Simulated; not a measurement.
## Geometry relaxation, with input and output: GaHCl₂O

- system: GaHCl₂O
- method: MP2/6-31G*, RHF

The geometry comes from this level: PBE0-D4/def2-TZVP. Figures and captions count atoms from 1; the log counts them from 0 in places.

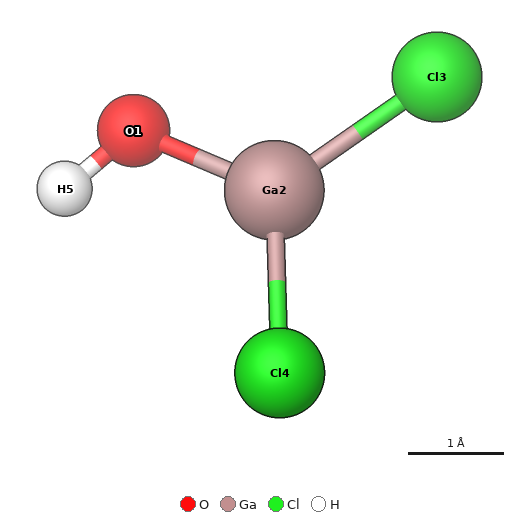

**Figure 1.** The starting structure (ball-and-stick view, seen at a tilt; atoms are numbered from 1 in the order of the input). Sticks mark near contacts.

## The input
```yaml
basis:
  gaussian:
    orbitals: "6-31G*"
crystal:
  periodic: [false, false, false]
  atoms:
    - symbol: O
      position_ang: [0.254500, 1.354600, 0.245900]
    - symbol: Ga
      position_ang: [0.118500, -0.394500, 0.056800]
    - symbol: Cl
      position_ang: [1.500000, -1.634900, 1.057700]
    - symbol: Cl
      position_ang: [-1.407900, -1.236300, -1.155800]
    - symbol: H
      position_ang: [-0.415200, 1.837400, -0.246000]
correlation:
  method: mp2
relax:
  f_tol: 0.002
output:
  orbitals: {seedname: orbitals}
```

Machine: 1 thread of Arm Neoverse V2, 24 GiB of memory available, shared host.

Launched with:
```bash
dft run input.yaml --threads 1 --pin off --max-ram 3480MiB --events-out events.jsonl --progress --plain --runs-dir runs
```

## Log
```
The last accepted step is kept in runs//last_step.txt (removed where the run ends without a failure and the disk answers)
Functional definition: HF
  name "HF"
  exchange = exact_x
  correlation = 0
these checks for a lower state are left out or cut short: cluster_reference
893 factors; integrals over basis functions are off by at most 3.1e-4 eV
mean field evaluation 1: about -79386.9425 eV, gradient 3.7e1 eV
mean field evaluation 2: about -79386.9921 eV, gradient 3.7e1 eV
mean field evaluation 4: about -79389.7272 eV, gradient 2.6e0 eV
mean field evaluation 8: about -79389.7500 eV, gradient 9.6e-5 eV
mean field -79389.75002748 eV, -2917.5195012045 hartree, gradient 9.1e-6 eV, S^2 0.000000; 0 other end points of the search recorded, 0 dependent functions left out
20 core orbitals not correlated: weight in the atoms' cores, before any rotation towards them, 1.000 or more for the frozen orbitals, at most 0.000 for the correlated occupied ones
reference -79389.75002748 eV, -2917.5195012045 hartree; 17, 17 occupied and 53, 53 virtual orbitals, 893 factors
second order -18.55878940 eV of doubles, -0.00000000 eV of singles
the calculation of the forces begins
relax step   1: F+E_penalty+E_count = -79408.30881688 eV  Δ(F+E_penalty+E_count) = +0.000e0 eV  max|allowed force component| = 5.077e-1 eV/Å  Δτ_max = 0.0000 Å  (47 SCF iters, accepted)
these checks for a lower state are left out or cut short: starts, cluster_reference, orbital_swaps, neighbouring_geometries, increment
893 factors; integrals over basis functions are off by at most 3.2e-4 eV
mean field evaluation 16: about -79389.7403 eV, gradient 4.9e-1 eV
mean field -79389.74077214 eV, -2917.5191610772 hartree, gradient 8.9e-6 eV, S^2 0.000000; 0 other end points of the search recorded, 0 dependent functions left out
20 core orbitals not correlated: weight in the atoms' cores, before any rotation towards them, 1.000 or more for the frozen orbitals, at most 0.000 for the correlated occupied ones
reference -79389.74077214 eV, -2917.5191610772 hartree; 17, 17 occupied and 53, 53 virtual orbitals, 893 factors
second order -18.57425999 eV of doubles, -0.00000000 eV of singles
the calculation of the forces begins
relax step   2: F+E_penalty+E_count = -79408.31503213 eV  Δ(F+E_penalty+E_count) = -6.215e-3 eV  max|allowed force component| = 1.365e-1 eV/Å  Δτ_max = 0.0155 Å  (46 SCF iters, accepted)
these checks for a lower state are left out or cut short: starts, cluster_reference, orbital_swaps, neighbouring_geometries, increment
893 factors; integrals over basis functions are off by at most 3.2e-4 eV
mean field -79389.73421607 eV, -2917.5189201460 hartree, gradient 3.6e-6 eV, S^2 0.000000; 0 other end points of the search recorded, 0 dependent functions left out
20 core orbitals not correlated: weight in the atoms' cores, before any rotation towards them, 1.000 or more for the frozen orbitals, at most 0.000 for the correlated occupied ones
reference -79389.73421607 eV, -2917.5189201460 hartree; 17, 17 occupied and 53, 53 virtual orbitals, 893 factors
second order -18.58149474 eV of doubles, -0.00000000 eV of singles
the calculation of the forces begins
relax step   3: F+E_penalty+E_count = -79408.31571081 eV  Δ(F+E_penalty+E_count) = -6.787e-4 eV  max|allowed force component| = 2.844e-2 eV/Å  Δτ_max = 0.0047 Å  (35 SCF iters, accepted)
these checks for a lower state are left out or cut short: starts, cluster_reference, orbital_swaps, neighbouring_geometries, increment
893 factors; integrals over basis functions are off by at most 3.2e-4 eV
mean field evaluation 32: about -79389.7336 eV, gradient 1.3e-1 eV
mean field -79389.73369462 eV, -2917.5189009831 hartree, gradient 2.8e-6 eV, S^2 0.000000; 0 other end points of the search recorded, 0 dependent functions left out
20 core orbitals not correlated: weight in the atoms' cores, before any rotation towards them, 1.000 or more for the frozen orbitals, at most 0.000 for the correlated occupied ones
reference -79389.73369462 eV, -2917.5189009831 hartree; 17, 17 occupied and 53, 53 virtual orbitals, 893 factors
second order -18.58205632 eV of doubles, -0.00000000 eV of singles
the calculation of the forces begins
relax step   4: F+E_penalty+E_count = -79408.31575094 eV  Δ(F+E_penalty+E_count) = -4.013e-5 eV  max|allowed force component| = 3.190e-2 eV/Å  Δτ_max = 0.0025 Å  (35 SCF iters, accepted)
these checks for a lower state are left out or cut short: starts, cluster_reference, orbital_swaps, neighbouring_geometries, increment
893 factors; integrals over basis functions are off by at most 3.2e-4 eV
mean field -79389.73247413 eV, -2917.5188561310 hartree, gradient 2.1e-6 eV, S^2 0.000000; 0 other end points of the search recorded, 0 dependent functions left out
20 core orbitals not correlated: weight in the atoms' cores, before any rotation towards them, 1.000 or more for the frozen orbitals, at most 0.000 for the correlated occupied ones
reference -79389.73247413 eV, -2917.5188561310 hartree; 17, 17 occupied and 53, 53 virtual orbitals, 893 factors
second order -18.58332845 eV of doubles, -0.00000000 eV of singles
the calculation of the forces begins
relax step   5: F+E_penalty+E_count = -79408.31580258 eV  Δ(F+E_penalty+E_count) = -5.164e-5 eV  max|allowed force component| = 5.542e-3 eV/Å  Δτ_max = 0.0030 Å  (35 SCF iters, accepted)
these checks for a lower state are left out or cut short: starts, cluster_reference, orbital_swaps, neighbouring_geometries, increment
893 factors; integrals over basis functions are off by at most 3.2e-4 eV
mean field -79389.73215072 eV, -2917.5188442457 hartree, gradient 2.9e-6 eV, S^2 0.000000; 0 other end points of the search recorded, 0 dependent functions left out
20 core orbitals not correlated: weight in the atoms' cores, before any rotation towards them, 1.000 or more for the frozen orbitals, at most 0.000 for the correlated occupied ones
reference -79389.73215072 eV, -2917.5188442457 hartree; 17, 17 occupied and 53, 53 virtual orbitals, 893 factors
second order -18.58366102 eV of doubles, -0.00000000 eV of singles
the calculation of the forces begins
relax step   6: F+E_penalty+E_count = -79408.31581174 eV  Δ(F+E_penalty+E_count) = -9.157e-6 eV  max|allowed force component| = 1.166e-3 eV/Å  Δτ_max = 0.0027 Å  (35 SCF iters, accepted)
these checks for a lower state are left out or cut short: cluster_reference
893 factors; integrals over basis functions are off by at most 3.2e-4 eV
mean field evaluation 64: about -79389.7322 eV, gradient 9.4e-5 eV
```

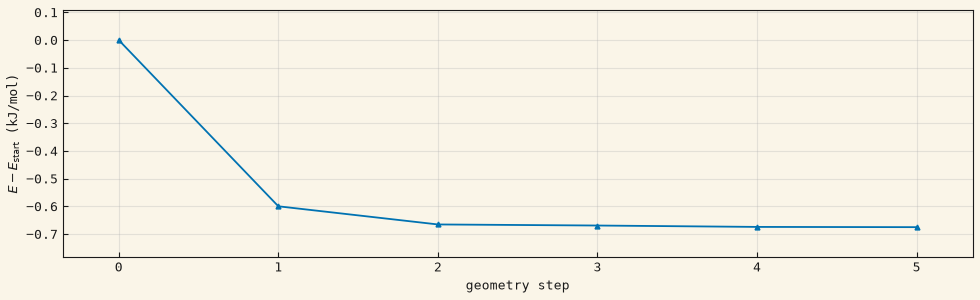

**Figure 2.** Progress of the relaxation, step by step (the first geometry is step 0 here and step 1 in the log).

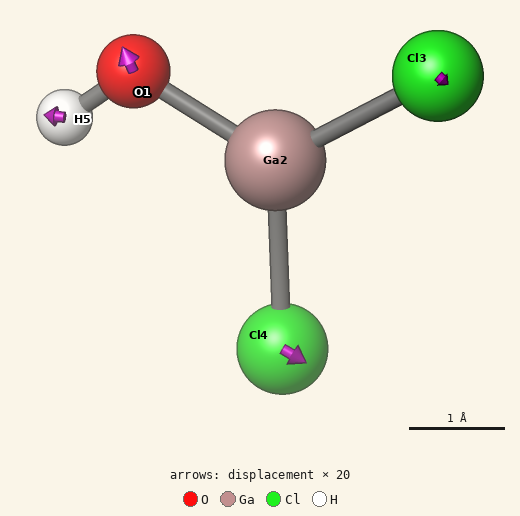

**Figure 3.** The starting structure with the displacements as pink arrows, magnified 20 times (ball-and-stick view, seen at a tilt). The two geometries are laid on each other by the best rigid fit. After 5 geometry steps the energy has fallen by 0.67 kJ/mol. Largest force component: 0.51 eV/Å at the start, 0.0012 eV/Å at the end. The largest moves after the best rigid fit, 0.015 Å, are those of O1 and Cl4. Largest moves by element: Cl 0.015 Å, O 0.015 Å, H 0.012 Å, Ga 0.003 Å. Among the contacts that change: O1–H5 0.961 → 0.974 Å, O1–Ga2 1.765 → 1.777 Å, Ga2–Cl3 2.109 → 2.114 Å, Ga2–Cl4 2.123 → 2.128 Å. (Atoms are counted from 1 in the order of the input.)

```
mean field -79389.73215072 eV, -2917.5188442457 hartree, gradient 2.9e-6 eV, S^2 0.000000; 1 other end points of the search recorded, 0 dependent functions left out
20 core orbitals not correlated: weight in the atoms' cores, before any rotation towards them, 1.000 or more for the frozen orbitals, at most 0.000 for the correlated occupied ones
reference -79389.73215072 eV, -2917.5188442457 hartree; 17, 17 occupied and 53, 53 virtual orbitals, 893 factors
second order -18.58366102 eV of doubles, -0.00000000 eV of singles
the calculation of the forces begins
Total energy: -79408.31581174 eV, -2918.2017811917 hartree
Atom 0 at     0.262467     1.365314     0.253170 Å, force     0.000881    -0.000101    -0.000945 eV/Å
Atom 1 at     0.116236    -0.394101     0.055070 Å, force    -0.001166     0.000012     0.000282 eV/Å
Atom 2 at     1.498499    -1.642035     1.056028 Å, force     0.000297    -0.000166     0.000180 eV/Å
Atom 3 at    -1.408741    -1.251433    -1.157052 Å, force     0.000662     0.000526    -0.000021 eV/Å
Atom 4 at    -0.418561     1.848554    -0.248616 Å, force    -0.000674    -0.000271     0.000503 eV/Å
Dipole moment:    -0.220022     0.253136    -0.157747 e Å
Checks for a lower state left out: cluster_reference
```

## Trajectory as extended XYZ (Å, eV, eV/Å), 6 frames, from step=1 to step=6
```
5
Properties=species:S:1:pos:R:3:forces:R:3 step=1 energy=-79408.30882
O     0.2545    1.3546    0.2459    0.5077  -0.0237   0.3887
Ga    0.1185   -0.3945    0.0568   -0.0327  -0.1858  -0.0337
Cl    1.5000   -1.6349    1.0577    0.0525  -0.0558   0.0376
Cl   -1.4079   -1.2363   -1.1558   -0.0639  -0.0643  -0.0524
H    -0.4152    1.8374   -0.2460   -0.4636   0.3296  -0.3403
5
Properties=species:S:1:pos:R:3:forces:R:3 step=2 energy=-79408.31503
O     0.2603    1.3599    0.2496    0.1365   0.0686   0.1089
Ga    0.1156   -0.3941    0.0547   -0.0298  -0.1175  -0.0298
Cl    1.4989   -1.6388    1.0569    0.0059  -0.0085   0.0044
Cl   -1.4094   -1.2516   -1.1578    0.0021  -0.0052   0.0019
H    -0.4156    1.8510   -0.2448   -0.1147   0.0626  -0.0853
5
Properties=species:S:1:pos:R:3:forces:R:3 step=3 energy=-79408.31571
O     0.2618    1.3635    0.2523    0.0179   0.0284   0.0135
Ga    0.1149   -0.3946    0.0537   -0.0113  -0.0173  -0.0070
Cl    1.4979   -1.6410    1.0559    0.0000   0.0013  -0.0005
Cl   -1.4088   -1.2562   -1.1573    0.0024   0.0035   0.0011
H    -0.4159    1.8546   -0.2459   -0.0091  -0.0160  -0.0070
5
Properties=species:S:1:pos:R:3:forces:R:3 step=4 energy=-79408.31575
O     0.2633    1.3640    0.2526    0.0154   0.0206   0.0122
Ga    0.1144   -0.3938    0.0532   -0.0007  -0.0319  -0.0003
Cl    1.4975   -1.6399    1.0558   -0.0012  -0.0001  -0.0015
Cl   -1.4090   -1.2561   -1.1576    0.0026   0.0067   0.0018
H    -0.4162    1.8522   -0.2455   -0.0161   0.0048  -0.0122
5
Properties=species:S:1:pos:R:3:forces:R:3 step=5 energy=-79408.31580
O     0.2637    1.3651    0.2520    0.0020   0.0023   0.0031
Ga    0.1153   -0.3940    0.0543    0.0054  -0.0055   0.0028
Cl    1.4978   -1.6414    1.0561   -0.0021   0.0017  -0.0015
Cl   -1.4086   -1.2536   -1.1573   -0.0019   0.0019  -0.0009
H    -0.4183    1.8502   -0.2465   -0.0035  -0.0003  -0.0036
5
Properties=species:S:1:pos:R:3:forces:R:3 step=6 energy=-79408.31581
O     0.2625    1.3653    0.2532    0.0009  -0.0001  -0.0009
Ga    0.1162   -0.3941    0.0551   -0.0012   0.0000   0.0003
Cl    1.4985   -1.6420    1.0560    0.0003  -0.0002   0.0002
Cl   -1.4087   -1.2514   -1.1571    0.0007   0.0005   0.0000
H    -0.4186    1.8486   -0.2486   -0.0007  -0.0003   0.0005
```

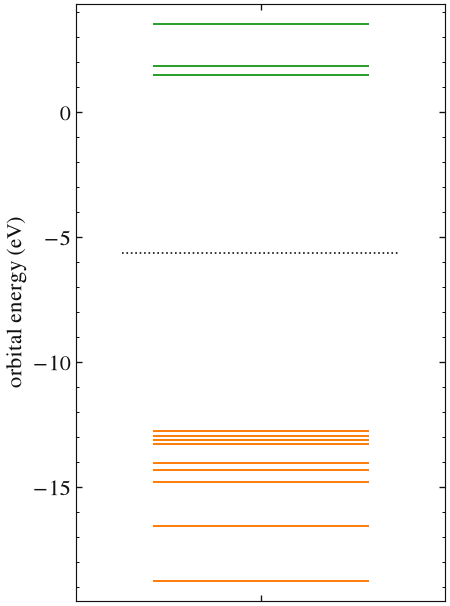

**Figure 4.** Orbital energies near the frontier (SCF reference); the dotted line parts filled from empty levels, and levels within 0.02 eV of each other stand side by side. Highest filled −12.77 eV, lowest empty 1.50 eV, 14.27 eV apart.

## Summary

- outcome: converged
- total energy: −2918.201781 hartree
- SCF energy: −2917.518844 hartree
- MP2 energy: −2918.201781 hartree
- correlation energy: −0.682937 hartree
- basis functions: 90
- largest force: 0.001 eV/Å
- SCF solution under orbital rotations: stable
- HOMO of the SCF reference: −12.77 eV
- LUMO of the SCF reference: 1.50 eV
- wall time: 28 s
- peak memory: 0.2 GiB
